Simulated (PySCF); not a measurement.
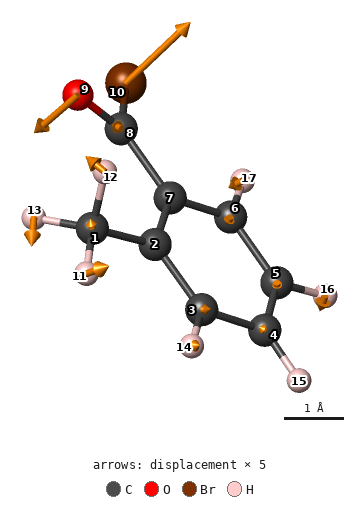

A relaxation of C$_{8}$H$_{7}$BrO. The starting structure is drawn; orange arrows show the displacements, 5 times their true length. The two geometries are superimposed by the best rigid fit.

The picture is a ball-and-stick view, seen from a free direction.

The start comes from GFN2-xTB. Its atoms were then displaced at random by about 0.01 Å.

The calculation used PySCF, PBE0-D3(BJ)/def2-SVP geometry optimisation, gas phase. 

> Which element moves most?

Bromine: up to 0.32 Å, against 0.22 Å for oxygen.

> Describe the change and its energy.

The largest move after the best rigid fit is that of Br10, 0.32 Å. Largest moves by element: Br 0.32 Å, O 0.22 Å, H 0.12 Å, C 0.05 Å. Near-neighbour distances that change, for instance: C3–C4 1.431 → 1.391 Å, C4–H15 1.055 → 1.093 Å, C1–H11 1.061 → 1.098 Å, C1–H13 1.133 → 1.099 Å. Bond angles that change, for instance: C5–C4–H15 123.4° → 120.3°, C2–C1–H11 113.0° → 110.1°, C3–C4–C5 117.5° → 120.0°. The energy falls by 19.2 kJ/mol in 8 geometry steps.

Timing: the PBE0-D3(BJ)/def2-SVP geometry optimisation behind this (17 atoms in its input) took 3.8 min of wall time on one thread of Arm Neoverse V2, with a peak memory of 0.89 GiB. The host was shared with other jobs, which can slow a run.
